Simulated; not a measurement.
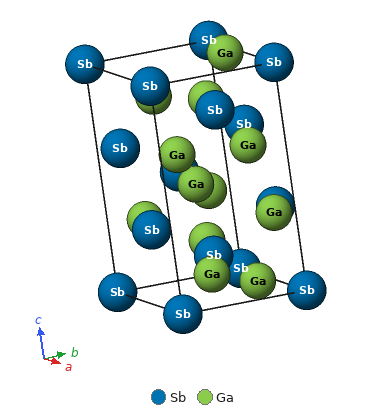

The image is a spheres-only drawing of a crystal, viewed slightly off an axis. The simulation cell is outlined; an atom on or near a face, edge or corner is repeated at each equivalent position.

```yaml
crystal:
  lattice:
    - [-5.69565, 0.00000, 0.00000]
    - [2.84783, 0.00000, 6.78675]
    - [2.84783, 8.54437, 0.00000]
  atoms:
    - { symbol: Sb, position: [0.99981, 0.99962, 0.00000] }
    - { symbol: Sb, position: [0.24981, 0.49962, 0.50000] }
    - { symbol: Sb, position: [0.57782, 0.51308, 0.16358] }
    - { symbol: Sb, position: [0.93526, 0.51308, 0.83642] }
    - { symbol: Sb, position: [0.34884, 0.01308, 0.66358] }
    - { symbol: Sb, position: [0.66424, 0.01308, 0.33642] }
    - { symbol: Ga, position: [0.44752, 0.89504, 0.00000] }
    - { symbol: Ga, position: [0.69752, 0.39504, 0.50000] }
    - { symbol: Ga, position: [0.92233, 0.31176, 0.13536] }
    - { symbol: Ga, position: [0.38943, 0.31176, 0.86464] }
    - { symbol: Ga, position: [0.77479, 0.81176, 0.63536] }
    - { symbol: Ga, position: [0.03697, 0.81176, 0.36464] }
    - { symbol: Ga, position: [0.17925, 0.67344, 0.17394] }
    - { symbol: Ga, position: [0.49419, 0.67344, 0.82606] }
    - { symbol: Ga, position: [0.91813, 0.17344, 0.67394] }
    - { symbol: Ga, position: [0.25531, 0.17344, 0.32606] }
```

Theory: DFT, PAW plane waves, r2SCAN. Numerical settings: wavefunction cutoff 500 eV, the zone sampled with 5×5×5 points, Fermi-Dirac smearing of 0.1 eV, no spin polarisation.

Predict the Bader charges.

Answer. Ga +0.06 to +0.11 e; Sb -0.15 e. Little charge moves, as in a metallic or covalent solid.

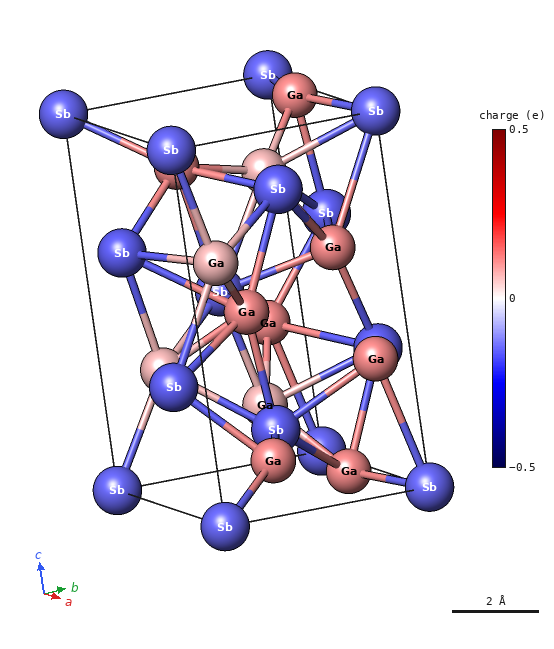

The atoms coloured by those charges.

The model is a generated cell, made by putting these elements into a known structure type (the compound may or may not exist in this form); its atoms and cell weren't optimised. A calculation with the program used it as input.

At this level of theory the cell isn't at rest (compressed, at 6 GPa and force components up to 0.7 eV/Å), so its distances can differ from those at equilibrium, the more so the softer the solid.

Time and hardware: the run behind this (16 atoms in its input) took 11 min of wall time on one thread (processor not recorded). The program was a development build.
